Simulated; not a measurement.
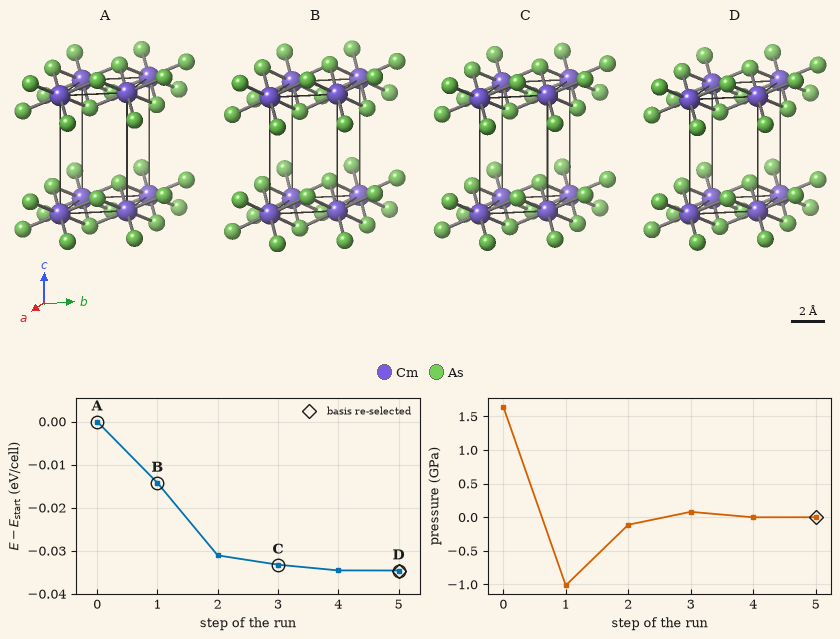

Frames of a relaxation of solid CmAs$_{2}$ (built on the CdI2 type), marked on the history of the run. A ball-and-stick model of the cell of the calculation, seen slightly off an axis.

Case: volume 39.691 Å^3/atom.

Computed with DFT PBEsol, scalar-relativistic, plane waves, PAW. (plane-wave cutoff 420 eV; k-point mesh 8 × 8 × 4; occupations gaussian; smearing width 0.05 eV; collinear spin; cell relaxed at fixed volume; force threshold 0.04 eV/Å; at most 40 steps)

What happens along the run?

Over 4 accepted moves (5 points after the start) the energy falls by 34.6 meV per cell of the calculation. Largest force component: 0.34 eV/Å at the start, 0.025 eV/Å at the end. Pressure: 1.64 GPa at the start and 0.00 GPa at the end. At 1 point the geometry stayed and the basis and grid were re-selected for the new cell (energy shift of less than 0.05 meV per cell of the calculation at most each time). The largest moves relative to the cell, 0.059 Å, are those of As atoms. Cm stays in place. The drawn cell changes at constant volume: a = b 4.254 → 4.320 Å (+1.6 %), c 7.597 → 7.366 Å (−3.0 %). Among the contacts that change: As–Cm 2.725 → 2.770 Å. The space group stays P-3m1 (No. 164). The run may lie on a higher electronic state than the lowest, so the end point isn't shown to be the ground-state structure. Cost: 64 s on 4 threads of Arm Neoverse N1, with other jobs on the host, peak memory 0.6 GiB. Energy changes below include the shifts from bases selected anew. From step 0 to 1: As atoms move most (0.14 Å), energy −14.2 meV per cell of the calculation. From step 1 to 3: As atoms move most (0.08 Å), energy −19.0 meV per cell of the calculation. From step 3 to 5: energy −1.3 meV per cell of the calculation.

```tsv
step	E − E(0), meV/atom	largest force component, eV/Å	pressure, GPa	note
0	0.00	0.3359	1.64	
1	-4.74	0.2289	-1.01	
2	-10.35	0.0446	-0.11	
3	-11.07	0.0174	0.08	
4	-11.52	0.0254	0.00	
5	-11.52	0.0254	0.00	same geometry, new basis
```
